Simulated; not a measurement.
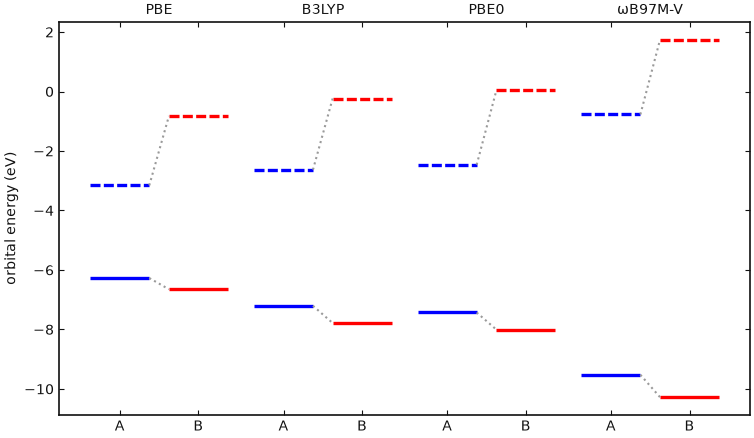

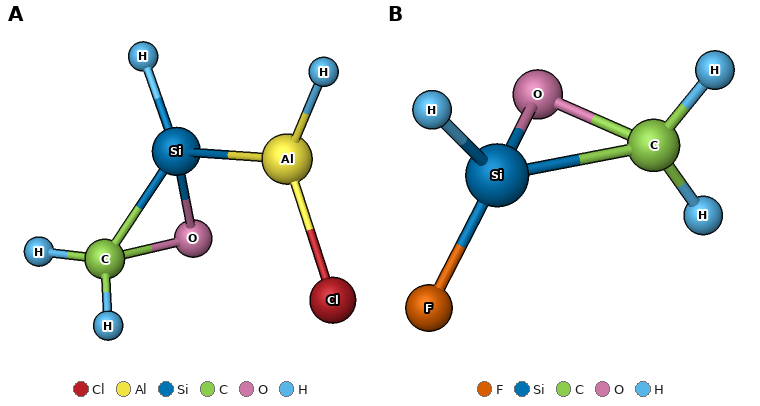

One change: A, CH₄AlClOSi (SMILES [Cl][AlH][Si@@H]1CO1), becomes B, CH₃FOSi (SMILES F[Si@H]1CO1). AlHCl (bound through Al) on Si is replaced by F. HOMO (solid) and LUMO (dashed) computed in def2-TZVPP at PBE0-D4/def2-TZVP geometries, both minima by their frequencies, gas phase. Empty levels above zero depend strongly on the basis.

### What does the change do to HOMO and LUMO?

PBE: the HOMO falls by 0.38 eV, the LUMO rises by 2.33 eV, and the separation goes from 3.12 to 5.83 eV. B3LYP: the HOMO falls by 0.58 eV, the LUMO rises by 2.39 eV, and the separation goes from 4.58 to 7.55 eV. PBE0: the HOMO falls by 0.57 eV, the LUMO rises by 2.50 eV, and the separation goes from 4.97 to 8.04 eV. ωB97M-V: the HOMO falls by 0.75 eV, the LUMO rises by 2.51 eV, and the separation goes from 8.76 to 12.02 eV.

### Do the functionals agree on the effect?

They agree on the direction for both levels; the HOMO shift lies between −0.75 and −0.38 eV and the LUMO shift between 2.33 and 2.51 eV, while the separations themselves differ by up to 6.2 eV between functionals.

Note: one conformer of each flexible molecule.
